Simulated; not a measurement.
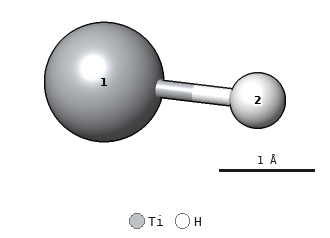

The structure as given in the input (ball-and-stick view, seen at a tilt; atoms are numbered from 1 in the order of the input). Sticks mark near contacts.

## Geometry relaxation of TiH

The run: geometry relaxation of TiH, multiplicity 4, SMILES [TiH]. Method and program: UKS PBE0-D4/def2-TZVPPD.

Figures and captions count atoms from 1; the log counts them from 0 in places.

The input
```yaml
crystal:
  periodic: [false, false, false]
  atoms:
    - { symbol: Ti, position_ang: [0.0, 2.0e-08, -0.10126207] }
    - { symbol: H, position_ang: [0.0, -2.0e-08, 1.65325207] }
magnetization:
  spin_polarized: true
  initial_magnetization: 3
basis:
  gaussian: { orbitals: def2-TZVPPD.json }
hamiltonian:
  xc: pbe0
  dispersion: d4
relax:
  f_tol: 0.002
  max_steps: 150
```

Command:
```bash
dft run input.yaml --threads 2 --pin off --max-ram 5120MiB --backend cpu --events-out ev --progress --plain --runs-dir out
```

What the program printed
```
The last accepted step is kept in [file] (removed where the run ends without a failure and the disk answers)
Engine: dft, aarch64-unknown-linux-gnu
Functional definition: PBE0
  parameter a = 0.25
  parameter kappa = 0.804
  parameter beta = 0.06672455060314922
  exchange = (1 - a)*pbe_x(kappa = kappa, mu = beta*pi^2/3) + a*exact_x
  correlation = pbe_c(beta = beta)
579 factors; their error is unknown
mean field evaluation 1: about -23118.6230 eV, gradient 2.8e1 eV
mean field evaluation 2: about -23103.3798 eV, gradient 5.8e1 eV
mean field evaluation 4: about -23122.0357 eV, gradient 3.6e0 eV
mean field evaluation 8: about -23122.1435 eV, gradient 3.4e-2 eV
mean field evaluation 16: about -23122.2672 eV, gradient 8.3e-4 eV
mean field evaluation 32: about -23122.7471 eV, gradient 4.2e-1 eV
mean field evaluation 64: about -23122.6445 eV, gradient 2.2e0 eV
mean field -23122.74743232 eV, -849.7452949768 hartree, gradient 2.3e-6 eV, S^2 3.762648; 7 other end points of the search recorded, 0 dependent functions left out
the calculation of the forces begins
reference -23122.74746159 eV, -849.7452960524 hartree; 13, 10 occupied and 71, 74 virtual orbitals, 579 factors
relax step   1: F+E_penalty+E_count = -23122.76586896 eV  Δ(F+E_penalty+E_count) = +0.000e0 eV  max|allowed force component| = 5.454e-2 eV/Å  Δτ_max = 0.0000 Å  (283 SCF iters, accepted)
these checks for a lower state are left out or cut short: starts, cluster_reference, orbital_swaps, neighbouring_geometries, increment
579 factors; their error is unknown
mean field -23122.74731629 eV, -849.7452907127 hartree, gradient 8.1e-6 eV, S^2 3.762729; 0 other end points of the search recorded, 0 dependent functions left out
the calculation of the forces begins
reference -23122.74734559 eV, -849.7452917894 hartree; 13, 10 occupied and 71, 74 virtual orbitals, 579 factors
relax step   2: F+E_penalty+E_count = -23122.76603655 eV  Δ(F+E_penalty+E_count) = -1.676e-4 eV  max|allowed force component| = 1.014e-2 eV/Å  Δτ_max = 0.0038 Å  (67 SCF iters, accepted)
these checks for a lower state are left out or cut short: starts, cluster_reference, orbital_swaps, neighbouring_geometries, increment
579 factors; their error is unknown
mean field evaluation 96: about -23122.7474 eV, gradient 1.0e-5 eV
mean field -23122.74736930 eV, -849.7452926607 hartree, gradient 8.2e-6 eV, S^2 3.762716; 0 other end points of the search recorded, 0 dependent functions left out
the calculation of the forces begins
reference -23122.74739859 eV, -849.7452937372 hartree; 13, 10 occupied and 71, 74 virtual orbitals, 579 factors
relax step   3: F+E_penalty+E_count = -23122.76604266 eV  Δ(F+E_penalty+E_count) = -6.119e-6 eV  max|allowed force component| = 6.451e-5 eV/Å  Δτ_max = 0.0006 Å  (68 SCF iters, accepted)
579 factors; their error is unknown
mean field evaluation 128: about -23122.2664 eV, gradient 6.1e-4 eV
mean field evaluation 160: about -23122.2664 eV, gradient 2.2e-5 eV
```

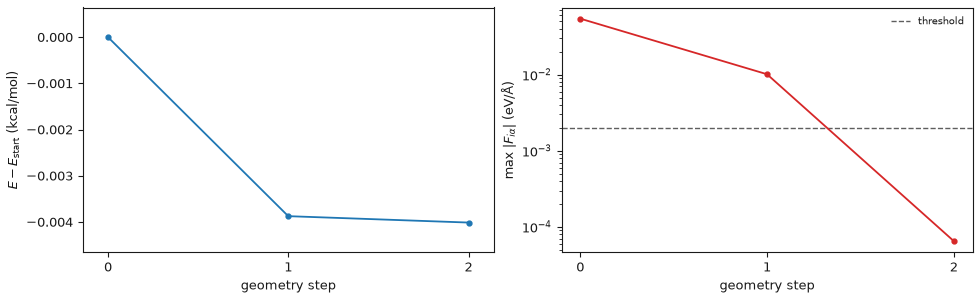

Progress of the relaxation, step by step (the first geometry is step 0 here and step 1 in the log). Over 2 geometry steps the energy falls by next to nothing (0.0 kcal/mol). Largest force component: 0.055 eV/Å at the start, under 0.0001 eV/Å at the end. No atom moves by more than 0.005 Å after the best rigid fit. Distances before and after: Ti1–H2 1.755 → 1.761 Å. (Atoms are counted from 1 in the order of the input.)

```
mean field -23122.74736930 eV, -849.7452926607 hartree, gradient 8.1e-6 eV, S^2 3.762716; 9 other end points of the search recorded, 0 dependent functions left out
the calculation of the forces begins
reference -23122.74739859 eV, -849.7452937372 hartree; 13, 10 occupied and 71, 74 virtual orbitals, 579 factors
Total energy: -23122.76607196 eV, -849.7459799706 hartree
Atom 0 at     0.000000     0.000000    -0.104456 Å, force     0.000000    -0.000001    -0.000065 eV/Å
Atom 1 at    -0.000000    -0.000000     1.656446 Å, force    -0.000000     0.000001     0.000065 eV/Å
Dipole moment:    -0.000001    -0.000000    -0.568558 e Å
```

Trajectory as extended XYZ (Å, eV, eV/Å), 3 frames, from step=1 to step=3
```
2
Properties=species:S:1:pos:R:3:forces:R:3 step=1 energy=-23122.76587
Ti    0.0000    0.0000   -0.1013    0.0000   0.0000  -0.0545
H     0.0000    0.0000    1.6533    0.0000   0.0000   0.0545
2
Properties=species:S:1:pos:R:3:forces:R:3 step=2 energy=-23122.76604
Ti    0.0000    0.0000   -0.1051    0.0000   0.0000   0.0101
H     0.0000    0.0000    1.6571    0.0000   0.0000  -0.0101
2
Properties=species:S:1:pos:R:3:forces:R:3 step=3 energy=-23122.76604
Ti    0.0000    0.0000   -0.1045    0.0000   0.0000  -0.0001
H     0.0000    0.0000    1.6564    0.0000   0.0000   0.0001
```

Results in brief

```tsv
quantity	value
outcome	converged
total energy	−23122.7661 eV
mean-field energy	−23122.7474 eV
⟨S²⟩	3.763
SCF solution under orbital rotations	stable
largest force (length of the vector) at the end	under 0.001 eV/Å
hardware	2 threads of Arm Neoverse V1, 112 GiB of memory available, shared host
wall time	24 s (CPU time 47 s)
peak memory	0.19 GiB
```
